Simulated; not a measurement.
## LaSi₂: single-point calculation

- system: LaSi₂ (I4₁/amd, 6 atoms in the cell)
- method: DFT, PBE, all-electron LAPW, scalar-relativistic, no spin polarisation

It belongs to a series of runs on one base structure; here: reactant 1, LAPW. Figures and captions count atoms from 1; the log counts them from 0 in places.

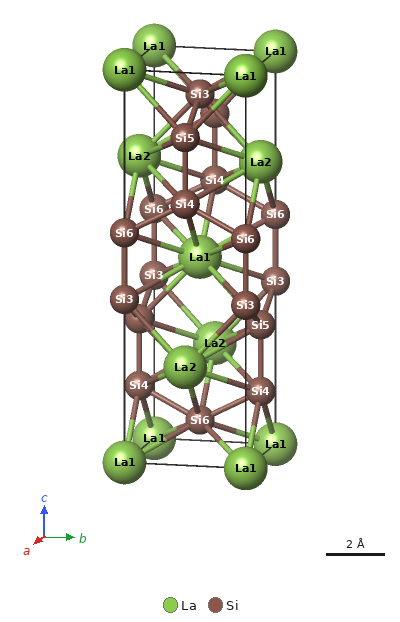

Figure 1. The input geometry (ball-and-stick view of the cell 2 times as large as that of the calculation, set on its symmetry axes, seen slightly off an axis; atoms are numbered from 1 in the order of the input). Near neighbours in the crystal (not all of them lie inside the picture): La has 12 Si at 3.16 to 3.28 Å; Si has 6 La at 3.16 to 3.28 Å and 3 Si at 2.36 to 2.44 Å.

Input:
```yaml
crystal:
  lattice:
    - [-2.1659632279, 2.1659632279, 6.9520680545]
    - [2.1659632279, -2.1659632279, 6.9520680545]
    - [2.1659632279, 2.1659632279, -6.9520680545]
  atoms:
    - { symbol: La, position: [0.0, 0.0, 0.0] }
    - { symbol: La, position: [0.75, 0.25, 0.5] }
    - { symbol: Si, position: [0.4151521915, 0.4151521915, 0.0] }
    - { symbol: Si, position: [0.1651521915, 0.6651521915, 0.5] }
    - { symbol: Si, position: [0.3348478085, 0.8348478085, 0.5] }
    - { symbol: Si, position: [0.5848478085, 0.5848478085, 0.0] }
kpoints:
  mp_grid: { grid: [11, 11, 11] }
scf:
  occupations: { method: fermi_dirac, width: 0.05 }
hamiltonian:
  xc: pbe
  pseudopotentials: { kind: all_electron, lapw: { basis_error: 0.0005 } }
output:
  forces: true
  stress: true
  eigenvalues: true
```

Launch command:
```bash
dft run input.yaml --threads 2 --pin off --max-ram 5120MiB --backend cpu --events-out ev --progress --plain --runs-dir out
```

The program's output:
```
LAPW: plane waves up to 7.948 Å⁻¹, error target 5.0e-4 eV per atom; small_component_spin mean_spin; Si in spheres of 1.180 Å, 12 of its electrons in bands, Dirac shells []; La in spheres of 1.388 Å, 29 of its electrons in bands, Dirac shells [] (how accurate: hamiltonian.pseudopotentials.lapw.basis_error, Limitations)
Engine: dft, aarch64-unknown-linux-gnu
Pseudopotentials: kind: all_electron
Pseudopotential: La, LAPW, valence charge 29, lapw/all_electron/scalar/gaussian/La, Koelling and Harmon's equation, gaussian nucleus
Pseudopotential: Si, LAPW, valence charge 12, lapw/all_electron/scalar/gaussian/Si, Koelling and Harmon's equation, gaussian nucleus
Functional definition: PBE
  parameter kappa = 0.804
  parameter beta = 0.06672455060314922
  exchange = pbe_x(kappa = kappa, mu = beta*pi^2/3)
  correlation = pbe_c(beta = beta)
Crystal: 6 atoms, lattice volume = 130.460 Å³
Basis set: ecut = 240.66725553725155 eV, 1165 PW (Γ), FFT grids on a1+a3, a2+a3, a3, exchange–correlation at level 2
Bands: 64, of which v1, the nominal top of the filled ones, is band 53 counted from 1 (52 counted from 0)
Symmetry: 16 space group operations
Space group: I41/amd (ITA 141), of the structure as read, at distance tolerance 5.1e-5 Å
k-points: 126 of 1331
Non-local potential: La, projectors of the file, none
Non-local potential: Si, projectors of the file, none
Initial density: superposition of atomic densities (chi_scale 0.1, normalization cell, long waves kept (reshape's long-wave potential 0.00 eV rms))
Initial wavefunctions: plane waves of lowest kinetic energy (no species holds an atomic orbital)
Functional: x = pbe(κ = 0.804, μ = 0.2195149727645171), c = pbe(β = 0.06672455060314922)
iter 1 solved again at ethr=3.89e-4 eV; its pass at ethr=1.00e-1 eV (dr2=4.12e-1 eV) is discarded
SCF iter   1: F=—  HF=-493789.566564 eV  |F-HF|=—  |Δ(HF+E_count)|=         —  Δρ=1.60e-2  dr2=4.15e-1  ethr=3.89e-4  ⟨swp⟩=2.5  Hψ=54270  notcnv=0
preconditioner: auto → Kerker (q_TF=auto, 2.635 Å⁻¹)  [metal: Δε(μ)=0.007 eV  Ē_g=10.407 eV  σ=0.050 eV  W_gap=0.04  n_scr=32 (ndim 8)  ℏωp=19.0 eV  f_vac=0.000  D(μ)=3.23/eV (n_scr^D=24)]
SCF iter   2: F=—  HF=-493789.531145 eV  |F-HF|=—  |Δ(HF+E_count)|=   3.54e-2  Δρ=1.13e-2  dr2=2.86e-1  ethr=3.89e-4  ⟨swp⟩=2.1  Hψ=23934  notcnv=0
iter 3 solved again at ethr=7.35e-6 eV; its pass at ethr=2.69e-4 eV (dr2=7.79e-3 eV) is discarded
SCF iter   3: F=—  HF=-493789.482935 eV  |F-HF|=—  |Δ(HF+E_count)|=   4.82e-2  Δρ=1.88e-3  dr2=7.72e-3  ethr=7.35e-6  ⟨swp⟩=2.2  Hψ=42503  notcnv=0
SCF iter   4: F=—  HF=-493789.478321 eV  |F-HF|=—  |Δ(HF+E_count)|=   4.61e-3  Δρ=1.07e-3  dr2=3.44e-3  ethr=7.28e-6  ⟨swp⟩=3.0  Hψ=24929  notcnv=0
SCF iter   5: F=—  HF=-493789.477979 eV  |F-HF|=—  |Δ(HF+E_count)|=         —  Δρ=4.30e-4  dr2=2.87e-4  ethr=3.24e-6  ⟨swp⟩=3.0  Hψ=24885  notcnv=0
the basis was enlarged: its passes take 486.8 KiB over the memory plan, 2 of 2 planned eigensolver slots
SCF iter   6: F=—  HF=-493789.477690 eV  |F-HF|=—  |Δ(HF+E_count)|=   2.89e-4  Δρ=1.62e-4  dr2=3.53e-5  ethr=2.71e-7  ⟨swp⟩=3.0  Hψ=24211  notcnv=0
SCF iter   7: F=—  HF=-493789.477693 eV  |F-HF|=—  |Δ(HF+E_count)|=   2.81e-6  Δρ=5.85e-5  dr2=7.95e-6  ethr=3.33e-8  ⟨swp⟩=2.2  Hψ=23569  notcnv=0
SCF iter   8: F=—  HF=-493789.477692 eV  |F-HF|=—  |Δ(HF+E_count)|=   1.31e-6  Δρ=9.18e-6  dr2=1.23e-7  ethr=7.50e-9  ⟨swp⟩=3.0  Hψ=24286  notcnv=0
SCF iter   9: F=-493789.477692 eV  HF=-493789.477692 eV  |F-HF|=6.29e-9  |Δ(HF+E_count)|=   1.61e-8  Δρ=2.87e-6  dr2=1.65e-8  ethr=1.16e-10  ⟨swp⟩=3.0  Hψ=24995  notcnv=0
SCF 1 converged in 9 iterations: F = -493789.477692 eV  dr2 = 1.65e-8
```

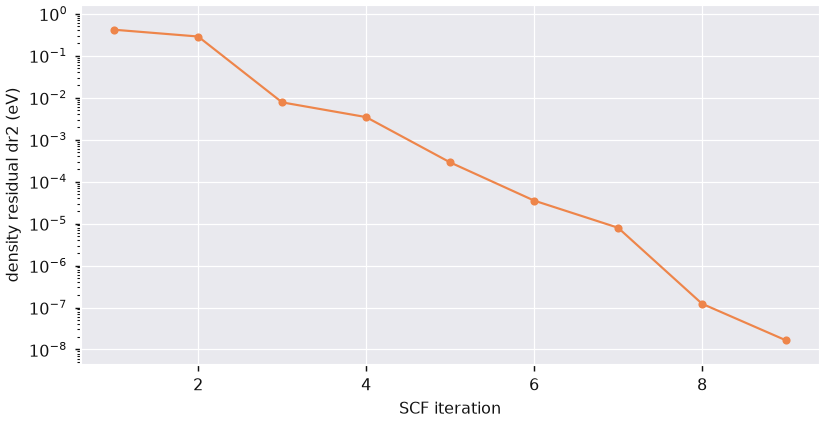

Figure 2. Convergence of the self-consistent field: density residual dr2 against the SCF iteration. The residual falls at every step.

```
SCF converged after 9 iterations
Free energy (F): -493789.477692 eV
Harris-Foulkes:  -493789.477692 eV  (|F-HF|=6.29e-9)
Internal energy: -493789.451607 eV  (E = F + TS)
E sigma→0 (E₀):  -493789.464649 eV
Entropy (-TS):   -0.026084 eV (-4.347 meV/atom)
Fermi energy:    13.341839 eV
--- Per-component energies (eV) ---
  E_band       = -7541.056886
  E_kinetic    = 525316.424769
  E_xc         = -13376.656523
  E_electrostatic = -1005729.219853  (all electrons and nuclei)
  E_smearing   = -0.026084  (= −TS)
  E_closure    = 0.000000  (closes the sum)
  E_atoms      = -493754.140373  (free atoms, spherical and without spin; not in F)
  Σ components = -493789.477692   (vs F -493789.477692, Δ=0.00e0)
  Basis errors (estimates in eV, not in F): energy 2.8e-4 per atom: plane waves 2.6e-4 (1.5e-4 summed), levels above the bands 1.2e-20, relativity 1.9e-8, radial functions 1.9e-5, core shells 2.2e-10; eigenvalues (radial functions only) 1.1e-6; not estimated: angular momenta, meshes, grids; target (lapw.basis_error) 5.0e-4; muffin-tin radii Si 1.180 Å, La 1.388 Å
--- Forces (eV/Å), atoms counted from 1 ---
  atom   1  La     0.00000000    -0.00000000     0.00000000
  atom   2  La     0.00000000    -0.00000000     0.00000000
  atom   3  Si     0.00000000     0.00000000    -0.00137962
  atom   4  Si     0.00000000    -0.00000000    -0.00137962
  atom   5  Si     0.00000000     0.00000000     0.00137962
  atom   6  Si     0.00000000    -0.00000000     0.00137962
  max |Σ_I F_I| component: 3.25e-18 eV/Å
--- Stress (GPa, compression-positive) ---
        0.030950       0.000000       0.000000
        0.000000       0.030950       0.000000
        0.000000       0.000000       0.021641
  P = ⅓ Tr σ = 0.0278 GPa (0.278 kbar)
--- Band table (eV; the first three rows and the last of 126) ---
  k-point 0: bands = ["-245.9111", "-245.9111", "-179.5049", "-179.5049", "-179.4933", "-179.4933", "-179.4933", "-179.4933", "-120.9616", "-120.9598", "-120.9594", "-120.9575", "-83.4974", "-83.4974", "-83.4946", "-83.4946", "-83.4945", "-83.4945", "-83.4904", "-83.4904", "-83.4844", "-83.4844", "-77.0319", "-77.0319", "-77.0168", "-77.0168", "-77.0111", "-77.0082", "-76.9966", "-76.9937", "-76.9693", "-76.9693", "-76.9678", "-76.9678", "-19.1922", "-19.1400", "-3.3965", "-2.9074", "-2.9074", "-2.8865", "-2.8865", "-2.7373", "2.0753", "4.7182", "5.1926", "9.7871", "9.7871", "10.5769", "10.7225", "11.0452", "11.0452", "12.3506", "12.6290", "13.4039", "14.0420", "14.5161", "14.5161", "14.6532", "14.6532", "14.6804", "15.2511", "15.5717", "15.6467", "15.7070"]
  k-point 1: bands = ["-245.9111", "-245.9111", "-179.5049", "-179.5049", "-179.4933", "-179.4933", "-179.4933", "-179.4933", "-120.9616", "-120.9598", "-120.9594", "-120.9576", "-83.4974", "-83.4974", "-83.4946", "-83.4946", "-83.4945", "-83.4945", "-83.4904", "-83.4904", "-83.4844", "-83.4844", "-77.0316", "-77.0316", "-77.0173", "-77.0172", "-77.0108", "-77.0082", "-76.9964", "-76.9937", "-76.9693", "-76.9693", "-76.9678", "-76.9678", "-19.1888", "-19.1389", "-3.3717", "-2.9392", "-2.9346", "-2.9316", "-2.9078", "-2.7328", "2.2414", "4.7151", "5.2640", "9.2508", "9.2861", "10.5501", "10.8462", "11.1564", "11.3196", "12.7196", "12.7759", "13.2891", "13.8263", "13.8378", "14.3859", "14.7498", "14.7943", "15.0427", "15.1120", "15.6417", "15.6696", "15.6979"]
  k-point 2: bands = ["-245.9111", "-245.9111", "-179.5049", "-179.5049", "-179.4933", "-179.4933", "-179.4933", "-179.4933", "-120.9615", "-120.9596", "-120.9595", "-120.9577", "-83.4974", "-83.4974", "-83.4946", "-83.4946", "-83.4945", "-83.4945", "-83.4904", "-83.4904", "-83.4844", "-83.4844", "-77.0309", "-77.0308", "-77.0187", "-77.0182", "-77.0102", "-77.0082", "-76.9961", "-76.9938", "-76.9692", "-76.9692", "-76.9679", "-76.9679", "-19.1795", "-19.1362", "-3.3063", "-3.0401", "-3.0143", "-2.9893", "-2.9614", "-2.7329", "2.6533", "4.7433", "5.2927", "8.5826", "8.6739", "9.9165", "10.6785", "11.3566", "12.3470", "12.5331", "13.1121", "13.1742", "13.3796", "13.4466", "14.3817", "15.0708", "15.2090", "15.2148", "15.2440", "15.6233", "15.6518", "15.6762"]
  k-point 125: bands = ["-245.9111", "-245.9111", "-179.5049", "-179.5049", "-179.4933", "-179.4933", "-179.4933", "-179.4933", "-120.9611", "-120.9610", "-120.9582", "-120.9581", "-83.4974", "-83.4974", "-83.4946", "-83.4946", "-83.4945", "-83.4945", "-83.4904", "-83.4904", "-83.4844", "-83.4844", "-77.0318", "-77.0316", "-77.0172", "-77.0168", "-77.0098", "-77.0096", "-76.9950", "-76.9949", "-76.9693", "-76.9693", "-76.9678", "-76.9678", "-19.1656", "-19.1646", "-3.1192", "-3.0884", "-2.9735", "-2.9651", "-2.8438", "-2.8205", "2.9856", "3.0048", "7.6082", "7.7975", "9.5418", "9.8052", "10.8341", "10.9655", "11.1289", "11.6153", "13.1941", "13.2811", "14.4189", "14.4300", "15.0333", "15.1672", "15.1702", "15.3227", "15.3685", "15.3944", "15.6792", "15.6967"]
```

Key numbers:

```csv
quantity,value
outcome,converged
space group (tolerance 0.01 Å),I4₁/amd (141)
electrons in bands (core shells apart),106
free energy,−493789.4777 eV
Fermi energy,13.342 eV
pressure,0.03 GPa
largest force (length of the vector),0.001 eV/Å
hardware,"2 threads of Arm Neoverse V1, 24 GiB of memory available, shared host"
wall time,1.9 min (CPU time 3.8 min)
peak memory,1.4 GiB
```
